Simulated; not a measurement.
# C4H10S (methyl propyl sulfide) at HSE06/6-31G(d) (spherical functions)

What is the energy change on altering one bond length of C4H10S (methyl propyl sulfide) at HSE06/6-31G* (spherical functions)? 

The calculation is run with an electronic-structure code.

53 further runs of the same task are left out: 53 set aside as unsound or not needed. Runs told in other sessions of the task aren't counted.

## 1. The system as given

C4H10S has 15 atoms, charge 0, and is taken as a singlet. SMILES: `CCCSC`. The coordinates come from a PBE0-D4/def2-TZVP relaxation. This is one conformer, not always the lowest.

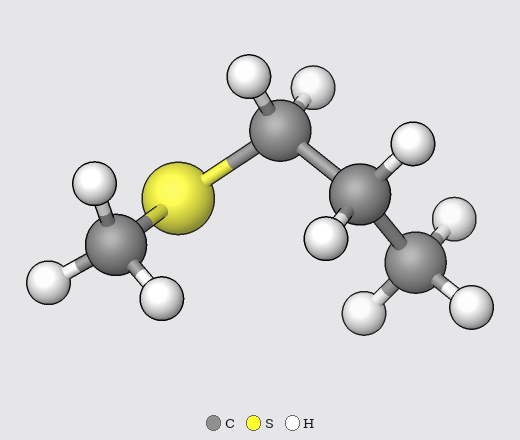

Viewed from a chosen angle; carbon grey, sulfur yellow, hydrogen white.

## 2. A single-point energy at HSE06/6-31G(d) (spherical functions)

The input, job.yaml:

```yaml
crystal:
  periodic: [false, false, false]
  atoms:
    - symbol: C
      position_ang: [-0.739520, -0.123370, 1.833150]
    - symbol: C
      position_ang: [0.491380, 0.175920, 0.997830]
    - symbol: C
      position_ang: [0.743120, -0.840600, -0.105440]
    - symbol: S
      position_ang: [-0.533670, -0.946130, -1.378870]
    - symbol: C
      position_ang: [-0.295490, 0.629320, -2.208690]
    - symbol: H
      position_ang: [-0.648420, -1.093390, 2.330540]
    - symbol: H
      position_ang: [-0.887110, 0.634600, 2.605290]
    - symbol: H
      position_ang: [-1.635060, -0.154790, 1.209150]
    - symbol: H
      position_ang: [1.379890, 0.198540, 1.639650]
    - symbol: H
      position_ang: [0.413650, 1.177040, 0.561470]
    - symbol: H
      position_ang: [1.701160, -0.651090, -0.598470]
    - symbol: H
      position_ang: [0.793900, -1.849410, 0.315350]
    - symbol: H
      position_ang: [0.728890, 0.727910, -2.574320]
    - symbol: H
      position_ang: [-0.973210, 0.640870, -3.062900]
    - symbol: H
      position_ang: [-0.539510, 1.474610, -1.563750]
basis:
  gaussian:
    orbitals: 6-31G_st_-spherical.json
output: {orbitals: {seedname: orbitals}}
accuracy: high
hamiltonian:
  xc: hse06
```

The basis set 6-31G* is read from a file made from the Basis Set Exchange's data (not shown).

Launch:

```sh
$ dft run job.yaml --threads 1 --pin off --max-ram 3480MiB --events-out events.jsonl --progress --plain --runs-dir runs
```

Log:

```text
Warning: RAYON_NUM_THREADS=1 ignored (pool sized by the plan → 1); use --threads N
Functional definition: HSE06
  name "HSE06"
  parameter a = 0.25
  parameter omega = 0.11/bohr
  exchange = pbe_x - a*pbe_x_sr(omega) + a*exact_x_sr(omega)
  correlation = pbe_c
2406 factors; integrals over basis functions are off by at most 3.8e-9 eV
123 factors; integrals over basis functions are off by at most 7.2e-10 eV
mean field evaluation 1: about -15128.9250 eV, gradient 5.5e1 eV
mean field evaluation 2: about -15125.3274 eV, gradient 6.5e1 eV
mean field evaluation 4: about -15136.2274 eV, gradient 1.9e0 eV
mean field evaluation 8: about -15136.6249 eV, gradient 2.3e-1 eV
mean field evaluation 16: about -15136.6251 eV, gradient 6.1e-5 eV
mean field -15136.62505647 eV, -556.2607108521 hartree, gradient 4.0e-8 eV, S^2 0.000000; 0 other end points of the search recorded, 0 dependent functions left out
reference -15136.62505916 eV, -556.2607109513 hartree; 25, 25 occupied and 69, 69 virtual orbitals, 2406 factors
Total energy: -15136.62505916 eV, -556.2607109513 hartree
```

Wall time 8.7 s (1 thread of Intel Xeon 6975P-C (Granite Rapids), shared host); peak memory 0.41 GiB.

## 3. The distorted shape

The input, run.yaml:

```yaml
crystal:
  periodic: [false, false, false]
  atoms:
    - symbol: C
      position_ang: [-1.558983, -0.202238, 2.125639]
    - symbol: C
      position_ang: [-0.328083, 0.097052, 1.290319]
    - symbol: C
      position_ang: [-0.076343, -0.919468, 0.187049]
    - symbol: S
      position_ang: [-1.353133, -1.024998, -1.086381]
    - symbol: C
      position_ang: [-1.114953, 0.550452, -1.916201]
    - symbol: H
      position_ang: [-1.467883, -1.172258, 2.623029]
    - symbol: H
      position_ang: [-1.706573, 0.555732, 2.897779]
    - symbol: H
      position_ang: [-2.454523, -0.233658, 1.501639]
    - symbol: H
      position_ang: [0.560427, 0.119672, 1.932139]
    - symbol: H
      position_ang: [-0.405813, 1.098172, 0.853959]
    - symbol: H
      position_ang: [0.881697, -0.729958, -0.305981]
    - symbol: H
      position_ang: [-0.025563, -1.928278, 0.607839]
    - symbol: H
      position_ang: [0.728890, 0.727910, -2.574320]
    - symbol: H
      position_ang: [-1.792673, 0.562002, -2.770411]
    - symbol: H
      position_ang: [-1.358973, 1.395742, -1.271261]
basis:
  gaussian: {orbitals: 6-31G_st_-spherical.json}
hamiltonian: {xc: hse06}
accuracy: high
output: {orbitals: {seedname: orbitals}}
```

The basis set 6-31G* is read from a file made from the Basis Set Exchange's data (not shown).

Launch:

```sh
$ dft run run.yaml --threads 1 --pin off --max-ram 3480MiB --events-out events.jsonl --progress --plain --runs-dir runs
```

Log, shortened:

```text
Warning: RAYON_NUM_THREADS=1 ignored (pool sized by the plan → 1); use --threads N
[... 6 set-up lines as earlier in the session ...]
2415 factors; integrals over basis functions are off by at most 3.7e-9 eV
124 factors; integrals over basis functions are off by at most 2.4e-9 eV
mean field evaluation 1: about -15125.0320 eV, gradient 5.5e1 eV
mean field evaluation 2: about -15116.8949 eV, gradient 7.3e1 eV
mean field evaluation 4: about -15132.8505 eV, gradient 5.5e0 eV
mean field evaluation 8: about -15133.3091 eV, gradient 5.1e-1 eV
mean field evaluation 16: about -15133.3098 eV, gradient 2.0e-4 eV
mean field -15133.30981977 eV, -556.1388781507 hartree, gradient 1.2e-8 eV, S^2 0.000000; 0 other end points of the search recorded, 0 dependent functions left out
reference -15133.30982265 eV, -556.1388782567 hartree; 25, 25 occupied and 69, 69 virtual orbitals, 2415 factors
Total energy: -15133.30982265 eV, -556.1388782567 hartree
```

Run time: 9.3 s. Hardware: 1 thread of Intel Xeon 6975P-C (Granite Rapids), shared host; peak memory 0.4 GiB.

## 4. Summary of results

Level: HSE06/6-31G* (spherical functions).

| quantity | value |
| --- | --- |
| first shape: total energy | -556.26071 Eh |
| first shape: HOMO energy | -5.71 eV |
| first shape: LUMO energy | 1.30 eV |
| first shape: HOMO–LUMO gap | 7.01 eV |
| distorted shape: total energy | -556.13888 Eh |
| distorted shape: HOMO energy | -5.90 eV |
| distorted shape: LUMO energy | -1.81 eV |
| distorted shape: HOMO–LUMO gap | 4.09 eV |
| energy change with the C5–H13 bond stretched from 1.092 to 1.966 Å | 3.315 eV |

**Reading.** With the C5–H13 bond stretched from 1.092 to 1.966 Å the energy rises by 3.32 eV (76 kcal/mol). The first shape isn't relaxed at this level, so the change isn't measured from a minimum. A restricted reference can't describe the breaking bond well at this length.
